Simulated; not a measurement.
# VSi₂N₄ monolayer: electron bands by spin

VSi₂N₄ monolayer; a = 2.866 Å in the plane. A PBE calculation by the program (a plane-wave cutoff of 420 eV and 18 × 18 × 1 k-points). The cell of 7 atoms carries a moment of 1.00 μB. Zero is the Fermi level, the same for both spins.

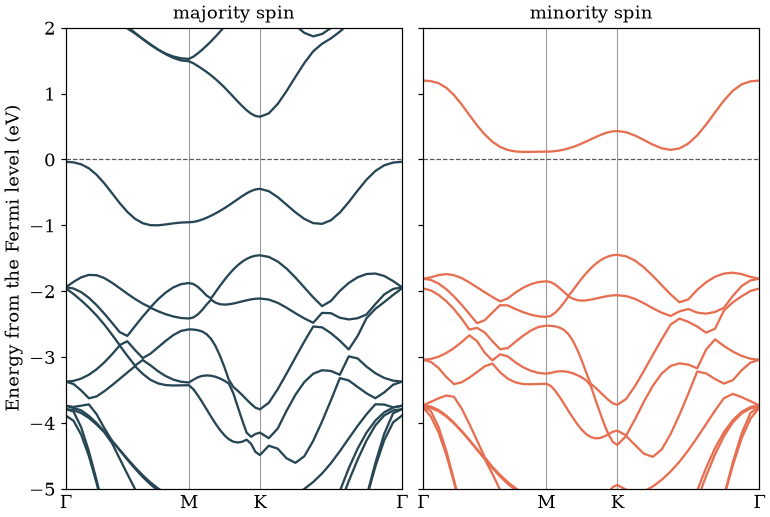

The majority spin has a gap of 0.68 eV at the Fermi level on these lines, from −0.04 to 0.65 eV. The minority spin has a gap of 1.56 eV at the Fermi level on these lines, from −1.45 to 0.11 eV. The bands are those of this one magnetic state; whether another order of the moments lies lower isn't tested here.

Measured cost: 29 s on 2 threads of Intel Xeon Platinum 8488C (Sapphire Rapids), shared host (SCF, bands and DOS, PBE-D3(BJ), spin-polarised, VSi2N4, 7 atoms, k-mesh 18×18×1, cutoff 420 eV).
